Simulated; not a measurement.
# Ta₂Al: electrical resistivity against temperature

Ta₂Al in the tetragonal space group I4/mmm; a = 3.409 Å and c = 8.791 Å. Computed with PBEsol: phonons by linear response on 3 × 3 × 3 wavevectors and couplings interpolated to a 12 × 12 × 12 mesh, at the computed lattice constants.

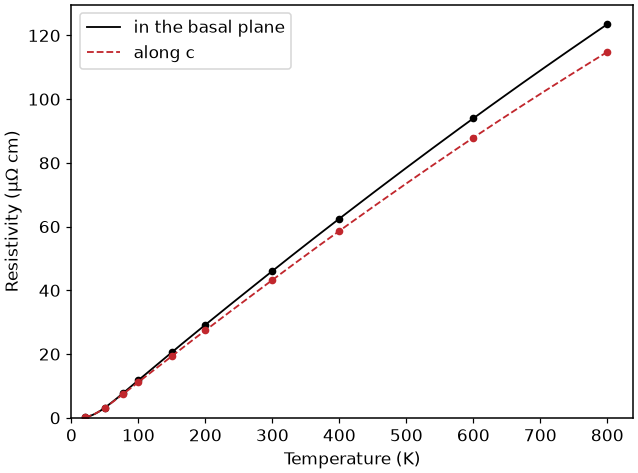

At 300 K scattering by phonons gives 46.1 μΩ cm in the basal plane and 43.2 μΩ cm along c. Above room temperature the resistivity in the basal plane rises as T to the power 1.01, in proportion to T, as the number of phonons does. Impurities, defects and surfaces, which add to the resistivity of a real sample, are left out.

Spin–orbit coupling is left out; with Ta in the crystal it can change these values noticeably.

This is a hypothetical crystal: its structure was drawn up for calculations, not measured.

Cost of the run (DFPT phonons and electron-phonon coupling, PBEsol, Ta2Al, 3 atoms, k-mesh 9×9×9, cutoff 420 eV, q-mesh 3×3×3, dense mesh 12×12×12): 13 min of wall time on 4 threads of Arm Neoverse V1, shared host.
